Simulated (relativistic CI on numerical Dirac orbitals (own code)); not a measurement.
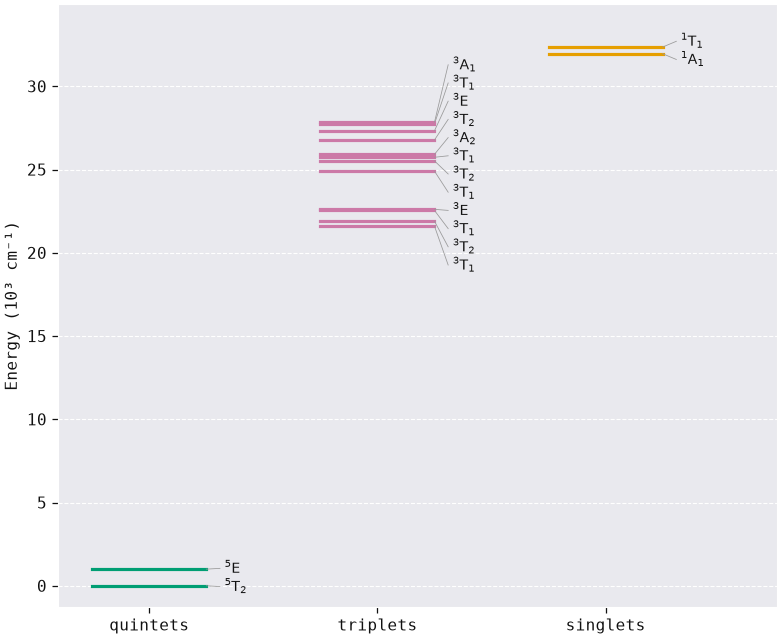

Terms of d⁶ with B = 1,000 and C = 4,460 cm⁻¹ in a field of Oh symmetry with 10Dq = 1,000 cm⁻¹. Parametric ligand-field model of a d shell (Racah B and C, crystal field, no spin-orbit coupling), computed by exact diagonalisation.

> What absorption bands follow from this ladder?

The ground term is ⁵T₂, high spin, with 2.0 electrons in the e pair. Lowest spin-allowed bands: ⁵E at 1,000 cm⁻¹. Lowest spin-forbidden terms: ³T₁ at 21,600 cm⁻¹ and ³T₂ at 21,900 cm⁻¹.
